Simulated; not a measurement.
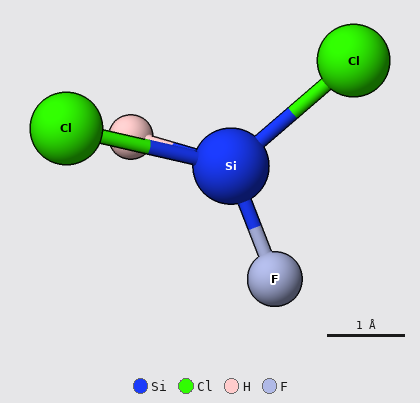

**Figure 1.** The input geometry (ball-and-stick view, seen on its broad side).

## Geometry relaxation of SiHCl₂F

System: SiHCl₂F.
Method: RKS PBE-D4/def2-SVP.

The input holds or restrains some coordinates. It belongs to a series of runs on one base structure; here: pulled along the bonds that form and break, towards end B.

## Input
```yaml
crystal:
  periodic: [false, false, false]
  atoms:
    - { symbol: Si, position_ang: [0.0, 0.0, 0.0] }
    - { symbol: Cl, position_ang: [1.2713, 0.0, 1.9526] }
    - { symbol: H, position_ang: [1.6559, 0.0, 0.1178] }
    - { symbol: F, position_ang: [-0.7489, 1.2974, -0.5295] }
    - { symbol: Cl, position_ang: [-1.0032, -1.7381, -0.7093] }
basis:
  gaussian: { orbitals: def2-SVP }
hamiltonian:
  xc: pbe
  dispersion: d4
relax:
  f_tol: 0.15
  max_steps: 25
  restrain:
    - { distance: [1, 2], at: 1.37, k: 30.0 }
    - { distance: [0, 1], at: 3.33, k: 30.0 }
    - { distance: [0, 2], at: 2.66, k: 30.0 }
```

Command:
```bash
dft run input.yaml --threads 1 --pin off --max-ram 2048MiB --backend cpu --events-out ev --progress --plain --runs-dir out
```

## Log
```
The last accepted step is kept in [file] (removed where the run ends without a failure and the disk answers)
Engine: dft, aarch64-unknown-linux-gnu
Functional definition: PBE
  parameter kappa = 0.804
  parameter beta = 0.06672455060314922
  exchange = pbe_x(kappa = kappa, mu = beta*pi^2/3)
  correlation = pbe_c(beta = beta)
792 factors; their error is unknown
mean field evaluation 1: about -35625.9733 eV, gradient 3.2e1 eV
mean field evaluation 2: about -35618.0193 eV, gradient 7.3e1 eV
mean field evaluation 4: about -35628.0219 eV, gradient 2.5e0 eV
mean field evaluation 8: about -35628.0435 eV, gradient 1.3e-1 eV
mean field evaluation 16: about -35627.9799 eV, gradient 5.2e-5 eV
mean field -35627.97986339 eV, -1309.3041104675 hartree, gradient 5.2e-5 eV, S^2 0.000000; 0 other end points of the search recorded, 0 dependent functions left out
the calculation of the forces begins
reference -35627.97989017 eV, -1309.3041114516 hartree; 29, 29 occupied and 44, 44 virtual orbitals, 792 factors
relax step   1: F+E_penalty+E_count = -35628.11548102 eV  Δ(F+E_penalty+E_count) = +0.000e0 eV  max|allowed force component| = 4.539e0 eV/Å  E_restraint = 33.81823442 eV  max|allowed force component, restraints' pulls added| = 4.175e1 eV/Å  Δτ_max = 0.0000 Å  (26 SCF iters, accepted)
  distance Cl 1 - H 2 = 1.8747 Å
  distance Si 0 - Cl 1 = 2.3300 Å
  distance Si 0 - H 2 = 1.6601 Å
these checks for a lower state are left out or cut short: starts, cluster_reference, orbital_swaps, neighbouring_geometries, increment
792 factors; their error is unknown
mean field -35626.75789664 eV, -1309.2592040176 hartree, gradient 1.2e-5 eV, S^2 0.000000; 0 other end points of the search recorded, 0 dependent functions left out
[... from here on the field's lines of each further geometry are left out, up to the last ...]
relax step   2: F+E_penalty+E_count = -35626.89845207 eV  Δ(F+E_penalty+E_count) = +1.217e0 eV  max|allowed force component| = 6.306e0 eV/Å  E_restraint = 18.94212274 eV  max|allowed force component, restraints' pulls added| = 2.777e1 eV/Å  Δτ_max = 0.1960 Å  (35 SCF iters, accepted)
relax step   3: F+E_penalty+E_count = -35626.20011508 eV  Δ(F+E_penalty+E_count) = +6.983e-1 eV  max|allowed force component| = 6.174e0 eV/Å  E_restraint = 7.87118275 eV  max|allowed force component, restraints' pulls added| = 1.523e1 eV/Å  Δτ_max = 0.1948 Å  (35 SCF iters, accepted)
relax step   4: F+E_penalty+E_count = -35626.88148217 eV  Δ(F+E_penalty+E_count) = -6.814e-1 eV  max|allowed force component| = 4.568e0 eV/Å  E_restraint = 1.37911376 eV  max|allowed force component, restraints' pulls added| = 8.370e0 eV/Å  Δτ_max = 0.1998 Å  (33 SCF iters, accepted)
relax step   5: F+E_penalty+E_count = -35627.97131431 eV  Δ(F+E_penalty+E_count) = -1.090e0 eV  max|allowed force component| = 2.110e0 eV/Å  E_restraint = 0.05050489 eV  max|allowed force component, restraints' pulls added| = 2.576e0 eV/Å  Δτ_max = 0.1985 Å  (34 SCF iters, accepted)
relax step   6: F+E_penalty+E_count = -35628.44371133 eV  Δ(F+E_penalty+E_count) = -4.724e-1 eV  max|allowed force component| = 1.557e0 eV/Å  E_restraint = 0.00819638 eV  max|allowed force component, restraints' pulls added| = 1.557e0 eV/Å  Δτ_max = 0.1950 Å  (34 SCF iters, accepted)
relax step   7: F+E_penalty+E_count = -35628.65557333 eV  Δ(F+E_penalty+E_count) = -2.119e-1 eV  max|allowed force component| = 1.543e0 eV/Å  E_restraint = 0.02034081 eV  max|allowed force component, restraints' pulls added| = 1.116e0 eV/Å  Δτ_max = 0.1949 Å  (33 SCF iters, accepted)
relax step   8: F+E_penalty+E_count = -35628.72555596 eV  Δ(F+E_penalty+E_count) = -6.998e-2 eV  max|allowed force component| = 9.003e-1 eV/Å  E_restraint = 0.01479975 eV  max|allowed force component, restraints' pulls added| = 6.536e-1 eV/Å  Δτ_max = 0.0788 Å  (28 SCF iters, accepted)
relax step   9: F+E_penalty+E_count = -35628.74080538 eV  Δ(F+E_penalty+E_count) = -1.525e-2 eV  max|allowed force component| = 9.251e-1 eV/Å  E_restraint = 0.01412925 eV  max|allowed force component, restraints' pulls added| = 2.928e-1 eV/Å  Δτ_max = 0.0729 Å  (28 SCF iters, accepted)
relax step  10: F+E_penalty+E_count = -35628.72314235 eV  Δ(F+E_penalty+E_count) = +1.766e-2 eV  max|allowed force component| = 9.428e-1 eV/Å  E_restraint = 0.02095685 eV  max|allowed force component, restraints' pulls added| = 9.985e-1 eV/Å  Δτ_max = 0.1950 Å  (33 SCF iters, rejected (line search))
relax step  11: F+E_penalty+E_count = -35628.74620557 eV  Δ(F+E_penalty+E_count) = -5.400e-3 eV  max|allowed force component| = 8.911e-1 eV/Å  E_restraint = 0.01604311 eV  max|allowed force component, restraints' pulls added| = 1.863e-1 eV/Å  Δτ_max = 0.0348 Å  (27 SCF iters, accepted)
the calculation of the forces begins
reference -35628.62586801 eV, -1309.3278506994 hartree; 29, 29 occupied and 44, 44 virtual orbitals, 792 factors
relax step  12: F+E_penalty+E_count = -35628.74736203 eV  Δ(F+E_penalty+E_count) = -1.156e-3 eV  max|allowed force component| = 9.156e-1 eV/Å  E_restraint = 0.01543205 eV  max|allowed force component, restraints' pulls added| = 8.860e-2 eV/Å  Δτ_max = 0.0244 Å  (28 SCF iters, accepted)
  distance Cl 1 - H 2 = 1.3381 Å
  distance Si 0 - Cl 1 = 3.3272 Å
  distance Si 0 - H 2 = 2.6612 Å
```

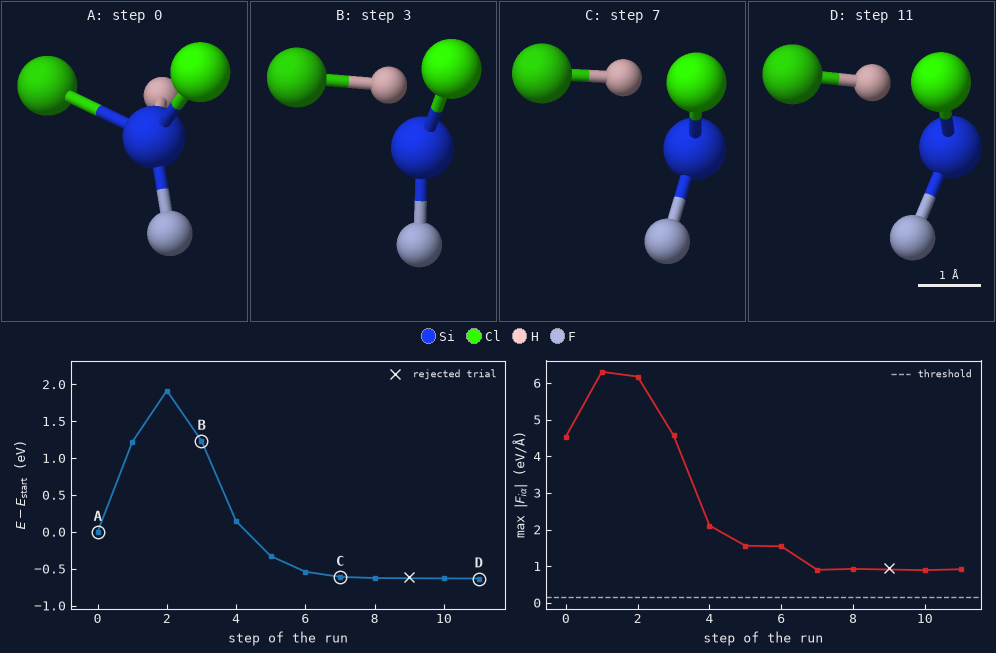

**Figure 2.** Frames of the restrained relaxation (ball-and-stick view, seen at a tilt) above the curves, on which the letters mark them (the first geometry is step 0 here and step 1 in the log).

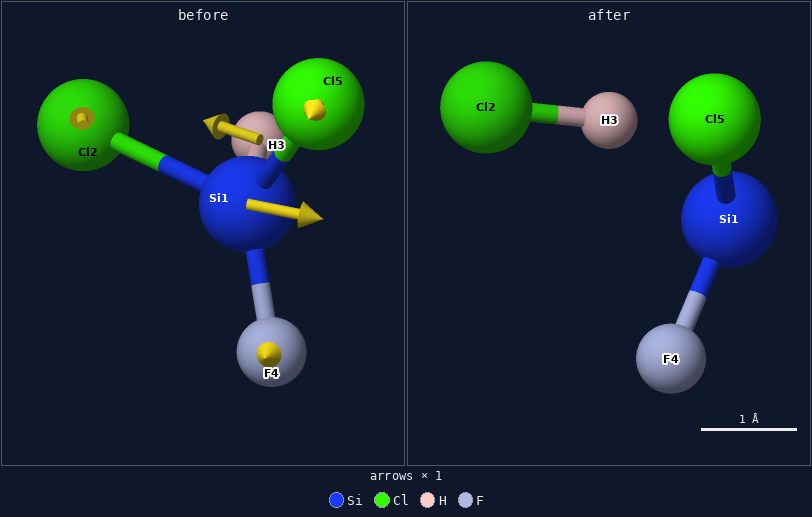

**Figure 3.** Before (left) and after (right) the restrained relaxation, at one scale (ball-and-stick view, seen at a tilt). The yellow arrows give the displacements, at true length. The atom that moves furthest after the best rigid fit is Si1 (0.83 Å). Largest moves by element: Si 0.83 Å, H 0.78 Å, F 0.37 Å, Cl 0.36 Å. Among the contacts that change: Si1–H3 1.660 → 2.661 Å, Si1–Cl2 2.330 → 3.327 Å, Cl2–H3 1.875 → 1.338 Å, Si1–F4 1.589 → 1.642 Å. New bonds form: Cl2–H3 (1.87 → 1.34 Å). Bonds break: Si1–Cl2 (2.33 → 3.33 Å), Si1–H3 (1.66 → 2.66 Å). Among the angles that change: F4–Si1–Cl5 109.5° → 101.8°. The energy falls by 0.632 eV in 11 geometry steps. Largest force component: 4.5 eV/Å at the start, 0.92 eV/Å at the end. The line search rejected the trial step at point 9 (counted from 0) and went back. (Atoms are counted from 1 in the order of the input.)

```
792 factors; their error is unknown
mean field -35628.62583959 eV, -1309.3278496551 hartree, gradient 9.2e-6 eV, S^2 0.000000; 1 other end points of the search recorded, 0 dependent functions left out
the calculation of the forces begins
reference -35628.62586801 eV, -1309.3278506994 hartree; 29, 29 occupied and 44, 44 virtual orbitals, 792 factors
Total energy: -35628.74739045 eV, -1309.3323165667 hartree
Atom 0 at    -0.086265    -0.003361    -0.820254 Å, force     0.102721    -0.035635     0.004619 eV/Å
Atom 1 at     1.654271    -0.041873     2.015130 Å, force     0.224805     0.076555    -0.915557 eV/Å
Atom 2 at     2.063961     0.068398     0.746105 Å, force    -0.236930    -0.075713     0.872118 eV/Å
Atom 3 at    -1.123133     1.222442    -0.475026 Å, force    -0.064592     0.056429     0.027991 eV/Å
Atom 4 at    -1.333735    -1.686306    -0.634354 Å, force    -0.026005    -0.021636     0.010829 eV/Å
Dipole moment:     0.318389     0.026374    -0.179224 e Å
```

## Trajectory as extended XYZ (Å, eV, eV/Å), 12 frames, from step=1 to step=12
```
5
Properties=species:S:1:pos:R:3:forces:R:3 step=1 energy=-35628.11548
Si    0.0000    0.0000    0.0000    4.5392  -2.0233  -0.1149
Cl    1.2713    0.0000    1.9526   -1.7791   0.0542   1.6819
H     1.6559    0.0000    0.1178   -1.8088   0.0052  -2.6244
F    -0.7489    1.2974   -0.5295   -1.0787   1.0698   0.2450
Cl   -1.0032   -1.7381   -0.7093    0.1273   0.8941   0.8124
5
Properties=species:S:1:pos:R:3:forces:R:3 step=2 energy=-35626.89845
Si   -0.1577   -0.0261   -0.1134    6.3063  -1.6541   0.4892
Cl    1.3579    0.0001    1.9880   -0.4959   0.0199   0.6028
H     1.7622   -0.0006    0.2074   -2.2402  -0.0367  -0.6337
F    -0.7747    1.3305   -0.5398   -2.2450   2.6478  -0.4236
Cl   -1.0127   -1.7447   -0.7106   -1.3252  -0.9769  -0.0347
5
Properties=species:S:1:pos:R:3:forces:R:3 step=3 energy=-35626.20011
Si   -0.3000   -0.0469   -0.2448    6.1745  -0.6737   1.2210
Cl    1.4682    0.0033    2.0017    1.0079   0.0195  -1.1907
H     1.8433    0.0035    0.3397   -1.7266  -0.0347   1.9669
F    -0.8017    1.3647   -0.5477   -2.8550   4.0711  -0.9851
Cl   -1.0348   -1.7653   -0.7172   -2.6008  -3.3822  -1.0121
5
Properties=species:S:1:pos:R:3:forces:R:3 step=4 energy=-35626.88148
Si   -0.4090   -0.0597   -0.3739    4.5684   1.2110   1.0771
Cl    1.6099    0.0079    1.9915    1.0916   0.0111  -2.2484
H     1.9162    0.0078    0.5257   -1.0119  -0.0095   2.8314
F    -0.8538    1.4439   -0.5690   -2.1084   2.2788  -0.6501
Cl   -1.0882   -1.8406   -0.7426   -2.5397  -3.4914  -1.0100
5
Properties=species:S:1:pos:R:3:forces:R:3 step=5 energy=-35627.97131
Si   -0.3944   -0.0109   -0.5224    2.1100  -0.2426   0.0194
Cl    1.7547    0.0128    2.0065    0.1955  -0.0034  -0.2849
H     1.9924    0.0043    0.7089   -0.1407   0.0048   0.4649
F    -0.9711    1.5216   -0.5867   -1.2605   0.1388  -0.1226
Cl   -1.2065   -1.9686   -0.7747   -0.9042   0.1023  -0.0767
5
Properties=species:S:1:pos:R:3:forces:R:3 step=6 energy=-35628.44371
Si   -0.2209   -0.0046   -0.5940   -0.2745   0.5372  -0.2415
Cl    1.7947    0.0124    2.0663    0.2497  -0.0145  -1.0895
H     2.0687    0.0018    0.7452   -0.2529   0.0186   1.1717
F    -1.1419    1.4295   -0.6064    0.2549  -1.5573   0.0383
Cl   -1.3256   -1.8798   -0.7794    0.0229   1.0160   0.1209
5
Properties=species:S:1:pos:R:3:forces:R:3 step=7 energy=-35628.65557
Si   -0.0940    0.0121   -0.7037   -1.5435   0.4431   0.0005
Cl    1.7719    0.0107    2.0720    0.1955  -0.0165  -0.9274
H     2.1261   -0.0024    0.7817   -0.2093   0.0208   0.9341
F    -1.2427    1.2650   -0.5793    1.0490  -1.1164  -0.0595
Cl   -1.3862   -1.7262   -0.7391    0.5083   0.6690   0.0522
5
Properties=species:S:1:pos:R:3:forces:R:3 step=8 energy=-35628.72556
Si   -0.1238    0.0229   -0.7184    0.6030  -0.2725  -0.1833
Cl    1.7291   -0.0045    2.0476    0.2211  -0.0049  -0.8805
H     2.0911   -0.0028    0.7588   -0.2429   0.0110   0.9003
F    -1.1941    1.2390   -0.5595   -0.4297   0.3257   0.1135
Cl   -1.3272   -1.6953   -0.6969   -0.1515  -0.0592   0.0500
5
Properties=species:S:1:pos:R:3:forces:R:3 step=9 energy=-35628.74081
Si   -0.1006    0.0020   -0.7719    0.2874  -0.1054  -0.0916
Cl    1.6899    0.0011    2.0335    0.2287   0.0088  -0.9251
H     2.0809    0.0216    0.7526   -0.2498  -0.0078   0.9078
F    -1.1539    1.2254   -0.5002   -0.1882   0.1474   0.0737
Cl   -1.3412   -1.6908   -0.6825   -0.0782  -0.0431   0.0352
5
Properties=species:S:1:pos:R:3:forces:R:3 step=10 energy=-35628.72314 accepted=F
Si   -0.0615   -0.0179   -0.9293   -0.6582   0.4524   0.5126
Cl    1.5680    0.0228    1.9839    0.2651  -0.0068  -0.9428
H     2.0344    0.0390    0.7314   -0.2327  -0.0035   0.8635
F    -1.0455    1.2010   -0.3399    0.5005  -0.5068  -0.3594
Cl   -1.3203   -1.6856   -0.6145    0.1252   0.0647  -0.0739
5
Properties=species:S:1:pos:R:3:forces:R:3 step=11 energy=-35628.74621
Si   -0.0924   -0.0014   -0.7976    0.1971  -0.0674  -0.0455
Cl    1.6713   -0.0267    2.0239    0.2166   0.0515  -0.8911
H     2.0716    0.0516    0.7502   -0.2333  -0.0509   0.8596
F    -1.1374    1.2238   -0.4895   -0.1263   0.1046   0.0533
Cl   -1.3379   -1.6880   -0.6554   -0.0541  -0.0379   0.0237
5
Properties=species:S:1:pos:R:3:forces:R:3 step=12 energy=-35628.74736
Si   -0.0863   -0.0034   -0.8203    0.1027  -0.0356   0.0046
Cl    1.6543   -0.0419    2.0151    0.2248   0.0766  -0.9156
H     2.0640    0.0684    0.7461   -0.2369  -0.0757   0.8721
F    -1.1231    1.2224   -0.4750   -0.0646   0.0564   0.0280
Cl   -1.3337   -1.6863   -0.6344   -0.0260  -0.0216   0.0108
```

## Key numbers

| quantity | value |
| --- | --- |
| outcome | converged under the restraints of the input |
| total energy | −35628.7474 eV |
| mean-field energy | −35628.6259 eV |
| largest force (length of the vector) at the end, held atoms and coordinates included | 0.946 eV/Å |
| hardware | 1 thread of Arm Neoverse V2, 24 GiB of memory available, shared host |
| wall time | 26 s |
| peak memory | 0.13 GiB |
